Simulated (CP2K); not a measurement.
# C2H9AlOSi (SMILES CO[SiH](C)[AlH2]) at PM3

Aim: the energy difference between two shapes of C2H9AlOSi at PM3, from 2 runs. 

The calculation is run with CP2K 2026.2.

4 further runs of the same task are left out: 2 that didn't finish, 2 set aside as unsound or not needed.

## (1) The molecule

C2H9AlOSi: 14 atoms, total charge 0, spin state singlet. As SMILES, `CO[SiH](C)[AlH2]`. The shape comes from a force field and isn't a relaxed structure. This is one conformer, not always the lowest.

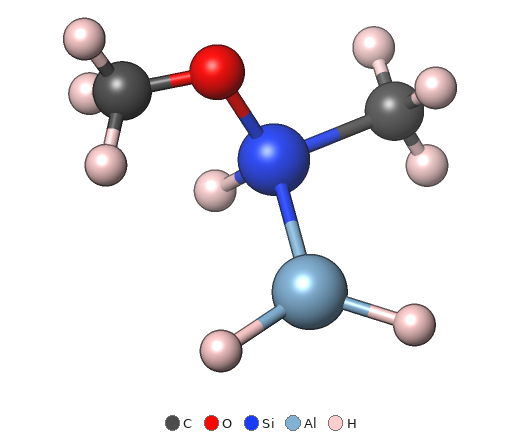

Viewed from a chosen angle; carbon dark grey, oxygen red, silicon blue, aluminium light blue, hydrogen pink.

## (2) Energy and gradient at PM3

The input, mol.inp:

```
&FORCE_EVAL
   METHOD QS
   &DFT
      &QS
         METHOD PM3
         EPS_DEFAULT 1.0E-10
         &SE
            &COULOMB
               CUTOFF [angstrom] 50
               RC_RANGE [angstrom] 0
            &END COULOMB
            &EXCHANGE
               CUTOFF [angstrom] 50
               RC_RANGE [angstrom] 0
            &END EXCHANGE
         &END SE
      &END QS
      &POISSON
         PERIODIC NONE
         POISSON_SOLVER ANALYTIC
      &END POISSON
      &SCF
         SCF_GUESS ATOMIC
         EPS_SCF 1.0E-07
         MAX_SCF 150
         &DIAGONALIZATION
            ALGORITHM STANDARD
         &END DIAGONALIZATION
         &MIXING
            METHOD DIRECT_P_MIXING
            ALPHA 0.4
         &END MIXING
      &END SCF
      &PRINT
         &MOMENTS
            PERIODIC F
            REFERENCE COM
            MAX_MOMENT 1
         &END MOMENTS
         &MO ON
            ENERGIES T
            OCCUPATION_NUMBERS T
            NDIGITS 6
            &EACH
               QS_SCF 0
            &END EACH
            ADD_LAST NUMERIC
         &END MO
         &HIRSHFELD OFF
         &END HIRSHFELD
      &END PRINT
   &END DFT
   &SUBSYS
      &CELL
         ABC 15.6 14 14.4
         PERIODIC NONE
      &END CELL
      &COORD
         C     -1.969800    -0.723800     0.795000
         O     -0.867700    -1.149200     0.130400
         Si     0.333400     0.069700     0.223000
         C      2.111900    -0.723000     0.021200
         Al     0.068100     1.658500    -1.494900
         H     -2.411800     0.263000     0.304900
         H     -2.780800    -1.451000     0.699200
         H     -1.795600    -0.501400     1.862700
         H      0.330200     0.756200     1.588500
         H      2.831900     0.042100     0.109400
         H      2.181300    -1.483700     0.848400
         H      2.104300    -1.226300    -0.947200
         H     -1.334800     2.539100    -1.562800
         H      1.186600     1.900600    -2.548900
      &END COORD
      &TOPOLOGY
         &CENTER_COORDINATES
         &END CENTER_COORDINATES
      &END TOPOLOGY
   &END SUBSYS
   &PRINT
      &FORCES ON
      &END FORCES
   &END PRINT
&END FORCE_EVAL

&GLOBAL
   PROJECT_NAME mol
   RUN_TYPE ENERGY_FORCE
   PRINT_LEVEL MEDIUM
&END GLOBAL
```

Run with:

```bash
$ OMP_NUM_THREADS=1 cp2k.psmp -i mol.inp -o mol.out
```

What it wrote, cut to the lines that bear on the results:

```text
CP2K| version string:                                       CP2K version 2026.2
[...]
 GLOBAL| Method name                                                        CP2K
[...]
 GLOBAL| Run type                                                   ENERGY_FORCE
[...]
                             - Atoms:                                         14
[...]
                             - Spherical basis functions:                     29
[...]
 Number of electrons:                                                         30
[...]
     1 P_Mix/Diag. 0.40E+00    0.0     0.81069546       -21.8910417862 -2.19E+01
[...]
    31 DIIS/Diag.  0.48E-07    0.0     0.00000009       -28.9952136571 -7.11E-14
  *** SCF run converged in    31 steps ***
  Core-core repulsion energy [eV]:                           1934.07099379765577
  Core Hamiltonian energy [eV]:                             -1192.28210905131368
  Two-electron integral energy [eV]:                        -3061.57754714700013
  Electronic energy [eV]:                                   -2723.07088262481329
  Total energy [eV]:                                         -788.99988882715786
  Atomic reference energy [eV]:                               790.00006603208681
  Heat of formation [kcal/mol]:                                23.06463610204442
[...]
 SE_DIPOLE| Moment [Debye]         -0.17102950      -0.40305395      -0.97483979
 SE_DIPOLE| Derivative [a.u.]       0.00000000       0.00000000       0.00000000
 ENERGY| Total FORCE_EVAL ( QS ) energy [hartree]            -28.995213657134784
 FORCES| Atomic forces [hartree/bohr]
 FORCES|   Atom     x               y               z               |f|
 FORCES|      1 -5.26729714E-02  4.18294950E-02  1.02792359E-03   6.72696454E-02
 FORCES|      2  1.86572399E-02 -1.29771959E-02 -4.95491430E-03   2.32605114E-02
 FORCES|      3  2.95979120E-02 -1.25486679E-02  1.43511195E-02   3.52059668E-02
 FORCES|      4 -4.56434745E-02 -2.77584063E-02  1.70723552E-02   5.60831632E-02
 FORCES|      5 -2.42511229E-02  4.62018836E-02 -2.99977965E-02   6.01880288E-02
 FORCES|      6  1.35712847E-02 -3.08393344E-02  1.77353583E-02   3.80760718E-02
 FORCES|      7  4.17864865E-03 -5.90266798E-03 -5.22189615E-04   7.25088104E-03
 FORCES|      8  4.66132249E-05 -2.72151895E-03 -3.10427198E-03   4.12860057E-03
 FORCES|      9 -7.22206727E-04 -1.36070243E-04 -5.76922632E-03   5.81584645E-03
 FORCES|     10  2.08397065E-02  1.14882190E-02  8.37375116E-04   2.38112103E-02
 FORCES|     11  6.14727630E-03  1.30859331E-02 -1.66210453E-02   2.20292940E-02
 FORCES|     12  9.32296232E-03 -9.58921245E-04  2.14163512E-03   9.61372755E-03
 FORCES|     13  2.59730321E-02 -1.72571242E-02  1.55678359E-03   3.12222726E-02
[...]
```

Wall time 0.28 s (1 thread of Arm Neoverse V1, shared host).

## (3) The distorted shape

The input, calc.inp:

```
&FORCE_EVAL
    METHOD QS
    &DFT
        CHARGE 0
        MULTIPLICITY 1
        ! Quickstep
        &QS
            METHOD PM3
            EPS_DEFAULT 1.0E-10
            &SE
                &COULOMB
                    CUTOFF [angstrom] 50
                    RC_RANGE [angstrom] 0
                &END COULOMB
                &EXCHANGE
                    CUTOFF [angstrom] 50
                    RC_RANGE [angstrom] 0
                &END EXCHANGE
            &END SE
        &END QS
        &POISSON
            PERIODIC NONE
            POISSON_SOLVER ANALYTIC
        &END POISSON
        ! self-consistent field
        &SCF
            SCF_GUESS ATOMIC
            EPS_SCF 1.0E-07
            MAX_SCF 150
            &DIAGONALIZATION
                ALGORITHM STANDARD
            &END DIAGONALIZATION
            &MIXING
                METHOD DIRECT_P_MIXING
                ALPHA 0.4
            &END MIXING
        &END SCF
        &PRINT
            &MOMENTS
                PERIODIC F
                REFERENCE COM
                MAX_MOMENT 1
            &END MOMENTS
            &MO ON
                ENERGIES T
                OCCUPATION_NUMBERS T
                NDIGITS 6
                &EACH
                    QS_SCF 0
                &END EACH
                ADD_LAST NUMERIC
            &END MO
            &HIRSHFELD OFF
            &END HIRSHFELD
        &END PRINT
    &END DFT
    ! atoms, cell and kinds
    &SUBSYS
        ! vacuum box
        &CELL
            ABC [angstrom] 15.6 13.9 14.5
            PERIODIC NONE
        &END CELL
        &COORD
            C     -1.896995    -0.696968     0.765809
            O     -0.827619    -1.112975     0.081251
            Si     0.386172     0.012898     0.108374
            C      2.038477    -0.673411    -0.000305
            Al     0.043678     1.680741    -1.487260
            H     -2.409863     0.279958     0.248899
            H     -2.790931    -1.477954     0.656268
            H     -1.855426    -0.462387     1.864982
            H      0.274501     0.808265     1.558535
            H      2.820463     0.031738     0.154983
            H      2.221270    -1.450066     0.871561
            H      2.092001    -1.233374    -0.972160
            H     -1.278793     2.446746    -1.500131
            H      1.064931     1.886406    -2.615496
        &END COORD
        &TOPOLOGY
            &CENTER_COORDINATES
            &END CENTER_COORDINATES
        &END TOPOLOGY
    &END SUBSYS
    ! extra output
    &PRINT
        &FORCES ON
        &END FORCES
    &END PRINT
&END FORCE_EVAL

&GLOBAL
    PROJECT_NAME calc
    RUN_TYPE ENERGY_FORCE
    PRINT_LEVEL MEDIUM
&END GLOBAL
```

Run with:

```bash
$ OMP_NUM_THREADS=1 cp2k.psmp calc.inp > calc.out
```

What it wrote, cut to the lines that bear on the results:

```text
CP2K| version string:                                       CP2K version 2026.2
[...]
 GLOBAL| Method name                                                        CP2K
[...]
 GLOBAL| Run type                                                   ENERGY_FORCE
[...]
                             - Atoms:                                         14
[...]
                             - Spherical basis functions:                     29
[...]
 Number of electrons:                                                         30
[...]
     1 P_Mix/Diag. 0.40E+00    0.0     0.79381396       -21.8903639018 -2.19E+01
[...]
    29 DIIS/Diag.  0.61E-07    0.0     0.00000008       -28.9747560673 -3.55E-14
  *** SCF run converged in    29 steps ***
  Core-core repulsion energy [eV]:                           1948.48448543352697
  Core Hamiltonian energy [eV]:                             -1192.46143271741539
  Two-electron integral energy [eV]:                        -3088.93252442764560
  Electronic energy [eV]:                                   -2736.92769493123797
  Total energy [eV]:                                         -788.44320949771111
  Atomic reference energy [eV]:                               790.00006603208681
  Heat of formation [kcal/mol]:                                35.90196742288029
[...]
 SE_DIPOLE| Moment [Debye]         -0.73989557      -0.07678282      -1.19805157
 SE_DIPOLE| Derivative [a.u.]       0.00000000       0.00000000       0.00000000
 ENERGY| Total FORCE_EVAL ( QS ) energy [hartree]            -28.974756067312043
[...]
```

Run time: 0.28 s. Hardware: 1 thread of Arm Neoverse V1, shared host.

## (4) Results

Level: PM3.

| quantity | value |
| --- | --- |
| first shape: total energy | -28.99521 Eh |
| first shape: dipole moment | 1.07 D |
| first shape: HOMO energy | -8.73 eV |
| first shape: heat of formation at this unrelaxed shape | 23.1 kcal/mol |
| first shape: largest force on an atom | 3.459 eV/Å |
| distorted shape: total energy | -28.97476 Eh |
| distorted shape: dipole moment | 1.41 D |
| distorted shape: HOMO energy | -8.53 eV |
| distorted shape: heat of formation at this unrelaxed shape | 35.9 kcal/mol |
| distorted shape: largest force on an atom | 6.269 eV/Å |
| energy change with the atoms displaced | 0.557 eV |

What this shows: With the atoms displaced the energy rises by 0.56 eV (12.8 kcal/mol). The first shape isn't relaxed at this level, so the change isn't measured from a minimum. The largest force (first shape) is 3.46 eV/Å: the shape isn't a stationary point for this species at this level.
